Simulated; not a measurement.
Single-point calculation, with input and output: Pt

- system: Pt (R-3m, 2 atoms in the cell)
- method: DFT, r2SCAN, all-electron PAW with datasets made for the crystal, scalar-relativistic

The structure was built on a prototype by a generator; it need not be a known phase. It belongs to a series of runs on one base structure; here: shortest bond scaled by 0.76, crystal datasets.

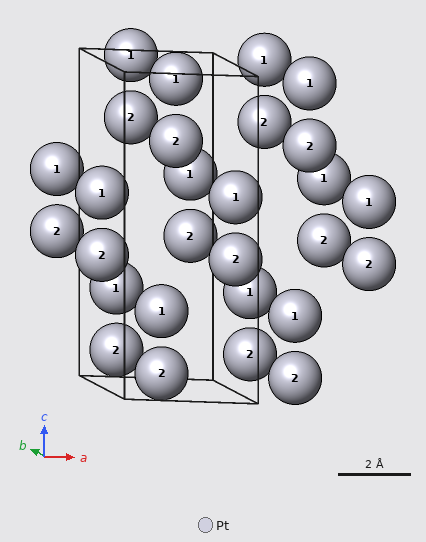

Figure 1. The input geometry (spheres-only view of the cell 3 times as large as that of the calculation, set on its symmetry axes, repeated 2 × 2 × 1, seen slightly off an axis; atoms are numbered from 1 in the order of the input).

Input:
```yaml
crystal:
  lattice:
    - [0.0, 2.6951100335, 2.6951100335]
    - [2.6951100335, 0.0, 2.6951100335]
    - [2.6951100335, 2.6951100335, 0.0]
  atoms:
    - { symbol: Pt, position: [-0.215, -0.095, -0.095] }
    - { symbol: Pt, position: [0.215, 0.095, 0.095] }
kpoints:
  mp_grid: { grid: [10, 10, 10] }
scf:
  occupations: { method: fermi_dirac, width: 0.05 }
hamiltonian:
  xc: r2scan
  pseudopotentials: { kind: all_electron, datasets: crystal }
output:
  forces: true
  stress: true
  eigenvalues: true
  efg: { contact_densities: true }
```

Launch command:
```bash
dft run input.yaml --threads 1 --pin off --max-ram 2048MiB --backend cpu --events-out ev --progress --plain --runs-dir out
```

Output:
```
hamiltonian.pseudopotentials.datasets: crystal makes datasets for this crystal and solves the spheres of its atoms anew in each pass: cutoff 960.0 eV, the density's 6720.0 eV; recipe 0301e25087d0.33.16, for an error of 0.50 meV an atom under PBE, 1.0 meV for the cell; an energy difference from a run of another recipe may be off by several times the error for the cell, under r2SCAN by more, where some 0.1 meV an atom stays at smaller errors; Pt in spheres of 0.884 Å, 32 of its electrons in bands
Pt: output.efg is read without spin–orbit coupling, which moves field gradients at and beside such atoms by some per cent and up to a factor of two; PAW files take it under magnetization.noncollinear and magnetization.spin_orbit
Engine: dft, x86_64-unknown-linux-gnu
Pseudopotentials: kind: all_electron
Pseudopotential: Pt, paw, valence charge 32, recommended cutoff 960 eV (normal), crystal/all_electron/r2scan/scalar/gaussian/Pt, Koelling and Harmon's equation, gaussian nucleus
Functional definition: r2SCAN
  parameter k0 = 0.174
  parameter k1 = 0.065
  parameter a1 = 4.9479
  exchange = r2scan_x(k0 = k0, k1 = k1, a1 = a1)
  correlation = r2scan_c
Error: memory limit exceeded: the `scf loop` phase needs 3.14 GiB against the run's memory maximum of 2.00 GiB; largest carriers: site augmentations 2.26 GiB, unmodelled-tail allowance 0.28 GiB, ion tables 0.20 GiB, wavefunctions 0.18 GiB, density mixer 0.07 GiB; this run sums exchange and correlation above basis.xc_grid: 1 (its plan line states the level, which a resume's fixed deck keeps): xc box scratch, where this phase holds it, is freed by typing basis.xc_grid: 1 where that is served, the dense box, on which forces and the stress change with where the atoms sit on the grid; above 1 it holds sets of fields, each of the dense FFT grid's size, one where xc_sum_sets_ram_shed is told, and more where that grid is small for the threads, which a lower --threads can ease, or where more sets divide its points along the first axis more evenly among the threads; basis.xc_grid: 2 can take less where it holds more than four sets; beside a kernel that the sum folds it holds no such fields, which stand under nonlocal-correlation fold; on files that bring a core charge a lower level frees more under converged xc re-evaluation or converged xc re-evaluation excess, where this phase holds it, and far more under ion tables or, behind the SCF, source scf tables, which hold that charge on the exchange–correlation grid, the cube of the level in points for each point of the dense grid (where the key is left out runs that use forces, runs that use the stress, dielectric runs by a finite field, finite-displacement phonons, runs of phonons.displacement_patterns under a GGA or a meta-GGA, phonons by method: dfpt, dielectric runs by the response, runs on support functions, runs on PAW files under a meta-GGA or a hybrid on one, runs at kind: all_electron or under a hybrid on a GGA, runs under a text's formulas of a gradient, and runs on PAW files that evaluate rPW86 or Becke's exchange or LYP's correlation can take a finer level, which can go by the root key accuracy; a number is taken as typed; a frozen pass over a finer state takes that state's level too); a lower level also moves a phonon response's frequencies, a U that a linear-response series measures and a field's Born charges, by the response (dielectric, § Limitations, in the input reference) or by a finite field; with basis.ecutrho_ratio left out a phonons.method: dfpt run under a GGA can take a denser grid at level 1, and more memory; under checkpoint.post_process_only, output.atomic_orbital_hamiltonian's pass stands at its saved state's level: that level is lowered only in the run that saves the state, and a lower --threads takes less chiefly on a dense grid that is small for the threads; a later phase of this entry needs more than this one; wavefunction blocks cannot be spilled: a run that solves its atoms' spheres anew in each pass reads every wavefunction block at once
with nothing else changed it takes a maximum of at least 3.15 GiB, with nothing to spare, and 3.46 GiB leaves up to a tenth: --max-ram 3.46GiB where that set the maximum, else more of the term that did, and with no share typed, where 3.46 GiB is over 0.88 of the host's memory or its container's limit, a share of 0.88 or more that holds the maximum too (--max-ram-frac F), where one does; The budget is ten elevenths of this run's memory maximum, which was set by `override`, `--max-ram`. Only more of that lifts it, as far as the next of its terms, where there is one: `probe`, the memory found free on the host or within its container's limit (plus what this process already holds); `hard-limit-fraction`, `--max-ram-frac`'s share of the host's memory or its container's limit, at most the whole. Or run on fewer --threads (every phase holds memory for each worker), or reduce the deck (k-points, bands, cutoff, basis.xc_grid; a resume cannot: its deck is fixed); --dry-run prints the memory plan (there is none under scf.eigensolver.kind: dense, nor of a phonons: deck that is refused for the q-mesh of its integrals; under relax.cell it leaves out what runs after the relaxation; the manual's page Python interface lists what else it leaves out, under The engine at run.memory_plan())
```

What the run reported:

```csv
quantity,value
outcome,refused by the program
space group (tolerance 0.01 Å),R-3m (166)
hardware,"1 thread of Intel Xeon (Sapphire Rapids), 16 GiB of memory available, shared host"
```

The program refused the input: “memory limit exceeded: the `scf loop` phase needs 3.14 GiB against the run's memory maximum of 2.00 GiB; largest carriers: site augmentations 2.26 GiB, unmodelled-tail allowance 0.28 GiB, ion tables 0.20 GiB, wavefunctions 0.18 GiB, density mixer 0.07 GiB …”

Timing: the run behind this (2 atoms in its input) lasted 0.51 s of wall time on one thread of Intel Xeon Platinum 8488C (Sapphire Rapids). The machine was shared, and the program was a development build.
